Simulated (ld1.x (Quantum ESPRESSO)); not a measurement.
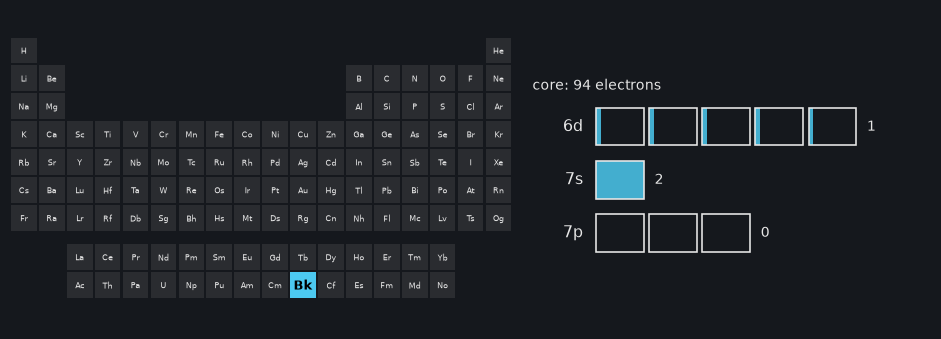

Left, the place of berkelium in the periodic table; right, the valence shells of the reference configuration: a box for each of the 2l + 1 orbitals, shaded by the share of the shell that is filled, with the electron count at the right.

# Run report: Bk, pseudopotential generation (part 1 of 2)

System: berkelium (Bk, Z = 97), core [Rn] 5f8, reference valence 6d1 7s2 7p0, valence charge 3.
Method: PAW potential, LDA (PZ), fully relativistic, made with ld1.x (Quantum ESPRESSO) 7.5.

**Input**
```
 &input
   title='Bk', zed=97., rel=2, dft='PZ', iswitch=3,
   config='[Rn] 5f8 6d1 6f-2 7s2 7p0', rel_dist='average',
   nld=7, rlderiv=5.30, eminld=-2.0, emaxld=5.0, deld=0.02
 /
 &inputp
   pseudotype=3, lpaw=.true., tm=.true., lloc=3,
   nlcc=.true., new_core_ps=.true.,
   which_augfun='BESSEL', rmatch_augfun=2.40,
   file_pseudopw='Bk.UPF', file_wfcaegen='ae.wfc', file_wfcncgen='nc.wfc', file_beta='beta', file_chi='chi', file_wfcusgen='us.wfc'
 /
7
7S  1  0   2.00   0.00  2.55  3.40  0.0
7S  1  0   0.00   0.55  2.55  3.40  0.0
7P  2  1   0.00   0.00  2.80  3.90  0.0
7P  2  1   0.00   1.65  2.80  3.90  0.0
6D  3  2   1.00   0.00  3.85  4.55  0.0
6D  3  2   0.00   1.75  3.85  4.55  0.0
6F  4  3  -2.00   0.40  4.90  4.90  0.0
 &test
   configts(1)='6d1 7s2 7p0'
 /
```

**Input of the test run**
```
 &input
   title='Bk', zed=97., rel=2, dft='PZ', iswitch=2,
   config='[Rn] 5f8 6d1 6f-2 7s2 7p0', rel_dist='average'
 /
 &test
   file_pseudo='Bk.UPF', nconf=8,
   configts(1)='6d1 7s2 7p0',
   configts(2)='6d1 7s1 7p0',
   configts(3)='6d1 7s0 7p0',
   configts(4)='6d1 7s1.5 7p0',
   configts(5)='6d1 7s0 7p2',
   configts(6)='6d2 7s0 7p0',
   configts(7)='6d2 7s1 7p0',
   configts(8)='6d1.5 7s1.5 7p0'
 /
```

Launched with:
```bash
ld1.x < Bk.in > Bk.out
```

**Log**
```
     Program LD1 v.7.5
 classical turning point too close to mesh           7           0          -1
 classical turning point too close to mesh           7           1           1
 classical turning point too close to mesh           7           1          -2
 classical turning point too close to mesh           5           3           3
 classical turning point too close to mesh           5           3          -4
 classical turning point too close to mesh           6           2           2
 classical turning point too close to mesh           6           2          -3
 classical turning point too close to mesh           7           1           1
 classical turning point too close to mesh           7           1          -2
 state nlj           6           2   1.5000000000000000       not converged
 state nlj           6           2   2.5000000000000000       not converged
 state nlj           7           1   1.5000000000000000       not converged
 state nlj           5           3   2.5000000000000000       not converged
 state nlj           5           3   3.5000000000000000       not converged
 state nlj           6           2   1.5000000000000000       not converged
 state nlj           6           2   2.5000000000000000       not converged
 state nlj           7           1  0.50000000000000000       not converged
 state nlj           7           1   1.5000000000000000       not converged
 classical turning point too close to mesh           7           1           1
     --------------------------- All-electron run ----------------------------

     Bk
     dirac relativistic calculation

     atomic number is 97.00
     dft =PZ   lsd =0 sic =0 latt =0  beta=0.20 tr2=1.0E-14
     Exchange-correlation= PZ
                           (   1   1   0   0   0   0   0)
     mesh =1295 r(mesh) =  99.51307 a.u. xmin = -7.00 dx = 0.01250
     1 Ry =  13.60569312 eV, c = 137.03599908

     n l j   nl                  e(Ry)          e(Ha)          e(eV)
     Spin orbit split results
     1 0 0.5 1S 1( 2.00)     -9695.8508     -4847.9254   -131918.7703
     2 0 0.5 2S 1( 2.00)     -1848.3656      -924.1828    -25148.2955
     2 1 0.5 2P 1( 2.00)     -1784.9595      -892.4798    -24285.6116
     2 1 1.5 2P 1( 4.00)     -1417.6655      -708.8328    -19288.3218
     3 0 0.5 3S 1( 2.00)      -474.5717      -237.2859     -6456.8774
     3 1 0.5 3P 1( 2.00)      -445.8280      -222.9140     -6065.7988
     3 1 1.5 3P 1( 4.00)      -360.0191      -180.0095     -4898.3090
     4 0 0.5 4S 1( 2.00)      -124.7468       -62.3734     -1697.2668
     4 1 0.5 4P 1( 2.00)      -111.6252       -55.8126     -1518.7378
     4 1 1.5 4P 1( 4.00)       -88.6384       -44.3192     -1205.9865
     3 2 1.5 3D 1( 4.00)      -315.5997      -157.7998     -4293.9521
     3 2 2.5 3D 1( 6.00)      -298.7518      -149.3759     -4064.7256
     5 0 0.5 5S 1( 2.00)       -28.5962       -14.2981      -389.0710
     5 1 0.5 5P 1( 2.00)       -23.2935       -11.6467      -316.9238
     5 1 1.5 5P 1( 4.00)       -17.4660        -8.7330      -237.6377
     4 2 1.5 4D 1( 4.00)       -68.0955       -34.0477      -926.4859
     4 2 2.5 4D 1( 6.00)       -63.9553       -31.9776      -870.1556
     6 0 0.5 6S 1( 2.00)        -4.2585        -2.1293       -57.9403
     5 2 1.5 5D 1( 4.00)        -9.7579        -4.8790      -132.7636
     5 2 2.5 5D 1( 6.00)        -8.8898        -4.4449      -120.9524
     4 3 2.5 4F 1( 6.00)       -36.8704       -18.4352      -501.6469
     4 3 3.5 4F 1( 8.00)       -35.7436       -17.8718      -486.3158
     6 1 0.5 6P 1( 2.00)        -2.6827        -1.3414       -36.5002
     6 1 1.5 6P 1( 4.00)        -1.7436        -0.8718       -23.7234
     5 3 2.5 5F 1( 3.43)        -0.6159        -0.3080        -8.3803
     5 3 3.5 5F 1( 4.57)        -0.5017        -0.2508        -6.8255
     6 2 1.5 6D 1( 0.40)        -0.1820        -0.0910        -2.4767
     6 2 2.5 6D 1( 0.60)        -0.1382        -0.0691        -1.8807
     7 0 0.5 7S 1( 2.00)        -0.3526        -0.1763        -4.7978
     7 1 0.5 7P 1( 0.00)        -0.1285        -0.0642        -1.7480
     7 1 1.5 7P 1( 0.00)        -0.0754        -0.0377        -1.0256
     Averaged results
     1 0     1S 1( 2.00)     -9695.8508     -4847.9254   -131918.7703
     2 0     2S 1( 2.00)     -1848.3656      -924.1828    -25148.2955
     2 1     2P 1( 6.00)     -1540.0968      -770.0484    -20954.0851
     3 0     3S 1( 2.00)      -474.5717      -237.2859     -6456.8774
     3 1     3P 1( 6.00)      -388.6220      -194.3110     -5287.4722
     4 0     4S 1( 2.00)      -124.7468       -62.3734     -1697.2668
     4 1     4P 1( 6.00)       -96.3006       -48.1503     -1310.2370
     3 2     3D 1(10.00)      -305.4910      -152.7455     -4156.4162
     5 0     5S 1( 2.00)       -28.5962       -14.2981      -389.0710
     5 1     5P 1( 6.00)       -19.4085        -9.7043      -264.0664
     4 2     4D 1(10.00)       -65.6113       -32.8057      -892.6877
     6 0     6S 1( 2.00)        -4.2585        -2.1293       -57.9403
     5 2     5D 1(10.00)        -9.2371        -4.6185      -125.6769
     4 3     4F 1(14.00)       -36.2265       -18.1132      -492.8863
     6 1     6P 1( 6.00)        -2.0567        -1.0283       -27.9824
     5 3     5F 1( 8.00)        -0.5506        -0.2753        -7.4918
     6 2     6D 1( 1.00)        -0.1558        -0.0779        -2.1191
     6 3     6F 1( 0.00)        -0.2015        -0.1008        -2.7416
     7 0     7S 1( 2.00)        -0.3526        -0.1763        -4.7978
     7 1     7P 1( 0.00)        -0.0931        -0.0465        -1.2664

     final scf error:  4.3E-15 reached in  33 iterations

     Etot =  -64426.282429 Ry,  -32213.141215 Ha, -876564.227786 eV

     Ekin =   81678.806507 Ry,   40839.403254 Ha, 1111296.775990 eV
     Encl = -168894.734259 Ry,  -84447.367129 Ha,-2297929.924416 eV
     Eh   =   23815.600242 Ry,   11907.800121 Ha,  324027.748434 eV
     Exc  =   -1025.954920 Ry,    -512.977460 Ha,  -13958.827794 eV

     normalization and overlap integrals

     s(1S/1S) =  1.000000  <r> =   0.0126  <r2> =    0.0002  r(max) =   0.0074
     s(2S/2S) =  1.000000  <r> =   0.0520  <r2> =    0.0033  r(max) =   0.0445
     s(2P/2P) =  1.000000  <r> =   0.0418  <r2> =    0.0022  r(max) =   0.0322
     s(2P/2P) =  1.000000  <r> =   0.0527  <r2> =    0.0034  r(max) =   0.0408
     s(3S/3S) =  1.000000  <r> =   0.1357  <r2> =    0.0212  r(max) =   0.1272
     s(3P/3P) =  1.000000  <r> =   0.1271  <r2> =    0.0190  r(max) =   0.1165
     s(3P/3P) =  1.000000  <r> =   0.1467  <r2> =    0.0250  r(max) =   0.1354
     s(4S/4S) =  1.000000  <r> =   0.2935  <r2> =    0.0974  r(max) =   0.2795
     s(4P/4P) =  1.000000  <r> =   0.2910  <r2> =    0.0966  r(max) =   0.2760
     s(4P/4P) =  1.000000  <r> =   0.3290  <r2> =    0.1230  r(max) =   0.3128
     s(3D/3D) =  1.000000  <r> =   0.1261  <r2> =    0.0187  r(max) =   0.1041
     s(3D/3D) =  1.000000  <r> =   0.1318  <r2> =    0.0203  r(max) =   0.1095
     s(5S/5S) =  1.000000  <r> =   0.6008  <r2> =    0.4038  r(max) =   0.5771
     s(5P/5P) =  1.000000  <r> =   0.6210  <r2> =    0.4334  r(max) =   0.5844
     s(5P/5P) =  1.000000  <r> =   0.7016  <r2> =    0.5527  r(max) =   0.6622
     s(4D/4D) =  1.000000  <r> =   0.3235  <r2> =    0.1206  r(max) =   0.3013
     s(4D/4D) =  1.000000  <r> =   0.3346  <r2> =    0.1288  r(max) =   0.3089
     s(6S/6S) =  1.000000  <r> =   1.3182  <r2> =    1.9426  r(max) =   1.2066
     s(5D/5D) =  1.000000  <r> =   0.7724  <r2> =    0.6777  r(max) =   0.7049
     s(5D/5D) =  1.000000  <r> =   0.8002  <r2> =    0.7274  r(max) =   0.7318
     s(4F/4F) =  1.000000  <r> =   0.3190  <r2> =    0.1186  r(max) =   0.2593
     s(4F/4F) =  1.000000  <r> =   0.3244  <r2> =    0.1224  r(max) =   0.2626
     s(6P/6P) =  1.000000  <r> =   1.4688  <r2> =    2.4294  r(max) =   1.3006
     s(6P/6P) =  1.000000  <r> =   1.7328  <r2> =    3.3925  r(max) =   1.5110
     s(5F/5F) =  1.000000  <r> =   1.1712  <r2> =    1.6902  r(max) =   0.8828
     s(5F/5F) =  1.000000  <r> =   1.2119  <r2> =    1.8241  r(max) =   0.9051
     s(6D/6D) =  1.000000  <r> =   3.0015  <r2> =   10.9756  r(max) =   2.1442
     s(6D/6D) =  1.000000  <r> =   3.2870  <r2> =   13.2632  r(max) =   2.3113
     s(7S/7S) =  1.000000  <r> =   3.7418  <r2> =   15.8783  r(max) =   3.1591
     s(7P/7P) =  1.000000  <r> =   5.0185  <r2> =   29.0144  r(max) =   4.1074
     s(7P/7P) =  1.000000  <r> =   6.0903  <r2> =   42.8338  r(max) =   4.9545

     ------------------------ End of All-electron run ------------------------

     --------------------- Generating PAW atomic setup --------------------

      Generating local pot.: lloc=3, j= 2.50, matching radius rcloc =   4.9000

      Generating local pot.: lloc=3, j= 3.50, matching radius rcloc =   4.9000

      Computing core charge for nlcc:

       r > 2.49 : true rho core
      Core charge pseudized with two Bessel functions
      Integrated core pseudo-charge :  12.09

     Fully relativistic calculation: |psi|^2

     Wfc 7S LC norm =  0.99995835 SC norm =  0.00004127 missing  0.00000037
     Speed at rcutus      0.340 a.u.,  v/c =  0.002478,  (v/c)^2 =  0.00000614

     Wfc 7P LC norm =  0.99997859 SC norm =  0.00002132 missing  0.00000009
     Speed at rcutus      0.308 a.u.,  v/c =  0.002250,  (v/c)^2 =  0.00000506

     Wfc 7P LC norm =  0.99998554 SC norm =  0.00001318 missing  0.00000129
     Speed at rcutus      0.265 a.u.,  v/c =  0.001937,  (v/c)^2 =  0.00000375

     Wfc 6D LC norm =  0.99992983 SC norm =  0.00007016 missing  0.00000001
     Speed at rcutus      0.133 a.u.,  v/c =  0.000968,  (v/c)^2 =  0.00000094

     Wfc 6D LC norm =  0.99994182 SC norm =  0.00005761 missing  0.00000057
     Speed at rcutus      0.164 a.u.,  v/c =  0.001194,  (v/c)^2 =  0.00000143
      Wfc-us  7S rcutus= 3.405  Estimated cut-off energy=     3.94 Ry
      Wfc-us  7S rcutus= 3.405  Estimated cut-off energy=     5.78 Ry
      Wfc-us  7P rcutus= 3.859  Estimated cut-off energy=     4.96 Ry
      Wfc-us  7P rcutus= 3.859  Estimated cut-off energy=     4.73 Ry
      Wfc-us  7P rcutus= 3.859  Estimated cut-off energy=     9.62 Ry
      Wfc-us  7P rcutus= 3.859  Estimated cut-off energy=     8.13 Ry
      Wfc-us  6D rcutus= 4.596  Estimated cut-off energy=     5.60 Ry
      Wfc-us  6D rcutus= 4.596  Estimated cut-off energy=     5.54 Ry
      Wfc-us  6D rcutus= 4.596  Estimated cut-off energy=     7.44 Ry
      Wfc-us  6D rcutus= 4.596  Estimated cut-off energy=     7.18 Ry

     Required augmentation: BESSEL   radius:    2.400000
     Suggested rho cutoff for augmentation:  16.82 Ry

     Estimated PAW energy =-1027.090065 Ryd

     The PAW screened D coefficients
     0.43869     0.42878     0.00000     0.00000     0.00000     0.00000
     0.00000     0.00000     0.00000     0.00000
     0.42878     0.41467     0.00000     0.00000     0.00000     0.00000
     0.00000     0.00000     0.00000     0.00000
     0.00000     0.00000     0.12126     0.00000     0.16636     0.00000
     0.00000     0.00000     0.00000     0.00000
     0.00000     0.00000     0.00000     0.05351     0.00000     0.13224
     0.00000     0.00000     0.00000     0.00000
     0.00000     0.00000     0.16636     0.00000     0.29017     0.00000
     0.00000     0.00000     0.00000     0.00000
     0.00000     0.00000     0.00000     0.13224     0.00000     0.31218
     0.00000     0.00000     0.00000     0.00000
     0.00000     0.00000     0.00000     0.00000     0.00000     0.00000
    -0.25478     0.00000     0.08374     0.00000
     0.00000     0.00000     0.00000     0.00000     0.00000     0.00000
     0.00000    -0.20632     0.00000     0.07182
     0.00000     0.00000     0.00000     0.00000     0.00000     0.00000
     0.08374     0.00000     0.23860     0.00000
     0.00000     0.00000     0.00000     0.00000     0.00000     0.00000
     0.00000     0.07182     0.00000     0.24049

     The PAW descreened D coefficients (US)
     0.27187     0.25489     0.00000     0.00000     0.00000     0.00000
     0.00000     0.00000     0.00000     0.00000
     0.25489     0.23457     0.00000     0.00000     0.00000     0.00000
     0.00000     0.00000     0.00000     0.00000
     0.00000     0.00000     0.10884     0.00000     0.14941     0.00000
     0.00000     0.00000     0.00000     0.00000
     0.00000     0.00000     0.00000     0.09914     0.00000     0.18366
     0.00000     0.00000     0.00000     0.00000
     0.00000     0.00000     0.14941     0.00000     0.27149     0.00000
     0.00000     0.00000     0.00000     0.00000
     0.00000     0.00000     0.00000     0.18366     0.00000     0.35230
     0.00000     0.00000     0.00000     0.00000
     0.00000     0.00000     0.00000     0.00000     0.00000     0.00000
     0.49860     0.00000     0.52536     0.00000
     0.00000     0.00000     0.00000     0.00000     0.00000     0.00000
     0.00000     0.39621     0.00000     0.48447
     0.00000     0.00000     0.00000     0.00000     0.00000     0.00000
     0.52536     0.00000     0.37176     0.00000
     0.00000     0.00000     0.00000     0.00000     0.00000     0.00000
     0.00000     0.48447     0.00000     0.38799

     ------------------- End of pseudopotential generation -------------------

 classical turning point too close to mesh           7           0          -1
 classical turning point too close to mesh           7           1           1
 classical turning point too close to mesh           7           1          -2
 classical turning point too close to mesh           5           3           3
 classical turning point too close to mesh           5           3          -4
 classical turning point too close to mesh           6           2           2
 classical turning point too close to mesh           6           2          -3
 classical turning point too close to mesh           7           1           1
 classical turning point too close to mesh           7           1          -2
 state nlj           6           2   1.5000000000000000       not converged
 state nlj           6           2   2.5000000000000000       not converged
 state nlj           7           1   1.5000000000000000       not converged
 state nlj           5           3   2.5000000000000000       not converged
 state nlj           5           3   3.5000000000000000       not converged
 state nlj           6           2   1.5000000000000000       not converged
 state nlj           6           2   2.5000000000000000       not converged
 state nlj           7           1  0.50000000000000000       not converged
 state nlj           7           1   1.5000000000000000       not converged
 classical turning point too close to mesh           7           1           1
```

(Continued in part 2.) Outcome of the run: generated, with a spurious state above the valence levels.

Time and hardware: the calculation behind this took 3.6 s of wall time on one thread (processor not recorded).
